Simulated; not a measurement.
```
CELL_PARAMETERS angstrom
6.45362 0.00000 -0.28786
0.00000 3.01728 0.00000
-1.09081 0.00000 9.66728
ATOMIC_POSITIONS crystal
Be 0.46850 0.50000 0.84906
Br 0.94184 0.50000 0.75135
Br 0.43564 0.00000 0.34387
Br 0.08571 0.00000 0.17926
F 0.63366 0.50000 0.74380
F 0.25165 0.50000 0.74790
F 0.48843 0.00000 0.91843
F 0.69457 0.00000 0.46632
```

Space group Pm; a cell that goes back to a database of computed crystals (as listed there, or changed since), not necessarily the ambient phase; a generated structure, not necessarily the stable one; computed without spin polarisation.

All numbers below come from DFT PBE, scalar-relativistic, plane waves, PAW.

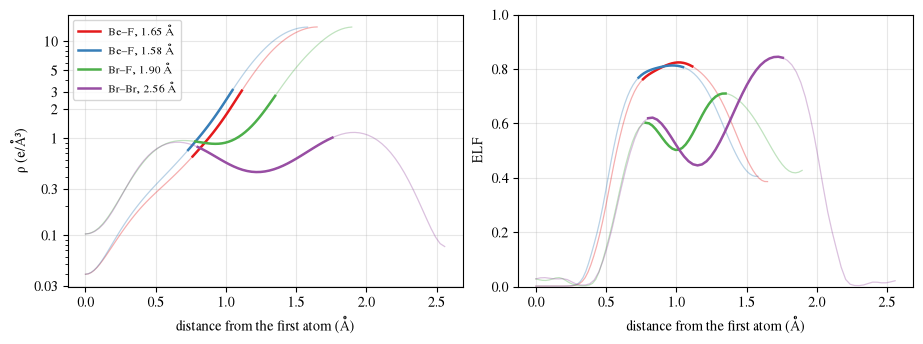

BeBr3F4. Valence electron density and ELF along straight lines between neighbouring atoms. Thin, pale parts lie inside the atomic spheres.

The density is the valence pseudo-density of a PAW calculation; it isn't the true density close to the nuclei.

> Compare the contacts.

Be–F (1.65 Å): ρ at the midpoint is about 0.82 e/Å³; the ELF peaks at about 0.80 in the valence shell of F, 0.6 Å from its nucleus, and is about 0.80 at the midpoint.
Be–F (1.58 Å): the density is about 0.95 e/Å³ at the midpoint; the ELF peaks at about 0.80 in the valence shell of F, 0.6 Å from its nucleus, and is about 0.80 at the midpoint.
Br–F (1.90 Å): ρ is about 0.88 e/Å³ halfway; the ELF peaks at about 0.70 in the valence shell of F, 0.5 Å from its nucleus, and drops to about 0.50 between the two atoms.
Br–Br (2.56 Å): ρ is about 0.45 e/Å³ halfway; the ELF peaks at about 0.85 between the atoms.

The PBE single point behind this (8 atoms in its input) needed 5.4 min of wall time on one thread of Arm Neoverse V2, with a peak memory of 1 GiB. Command: `dft run input.yaml --threads 1 --pin off --max-ram 2560MiB --backend cpu --events-out ev --progress --plain --runs-dir out`. The host was shared, and the program was a development build.
